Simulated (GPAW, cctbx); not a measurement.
# Structure factors of CaSi₂ by PBE, LDA and revPBE

CaSi₂ in the trigonal space group P3̄m1, with a = 3.904 Å and c = 4.920 Å. The same cell was run with PBE, LDA and revPBE in GPAW, and the bars show how far three structure factors of the conventional cell lie from those by PBE. The cell and the atoms were relaxed with PBE first. Core electrons are frozen as in free atoms.

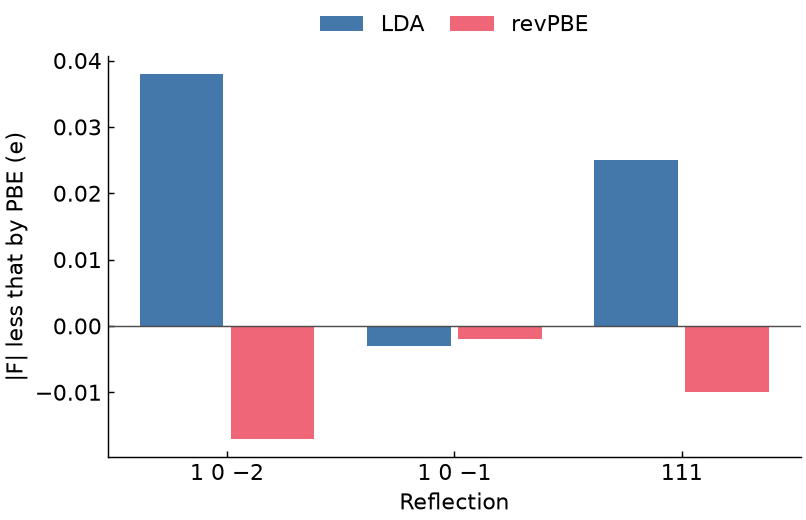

| functional | F(1 0 −2) (e) | F(1 0 −1) (e) | F(111) (e) |
| --- | --- | --- | --- |
| PBE | 4.516 | 32.727 | 2.147 |
| LDA | 4.554 | 32.724 | 2.172 |
| revPBE | 4.499 | 32.725 | 2.137 |

The largest difference is 0.038 e, by LDA on 1 0 −2. For comparison, bonding itself changes |F| of 1 0 −2 by −0.238 e with PBE, so the choice of functional is a small correction to it. The structure is taken as given: this run doesn't tell whether it is the form that the compound takes at room conditions.

Unless a measurement is named, the values are calculated.

Run times and hardware (CaSi2), all on 1 thread of Intel Xeon at 2.80GHz (Skylake/Cascade Lake), shared host:

| program | run | level | atoms | k-mesh | cutoff | runs | wall time |
| --- | --- | --- | --- | --- | --- | --- | --- |
| GPAW | SCF and density | PBE | 3 | 7×7×5 | 450 eV | 1 | 25 s |
| cctbx | structure factors | – | – | – | – | 3 | 0.46 to 0.58 s each |
| GPAW | SCF and density | LDA | 3 | 7×7×5 | 450 eV | 1 | 20 s |
| GPAW | SCF and density | revPBE | 3 | 7×7×5 | 450 eV | 1 | 21 s |

Each time is that of one step. Some steps read the files of earlier runs, which need not all be listed here.
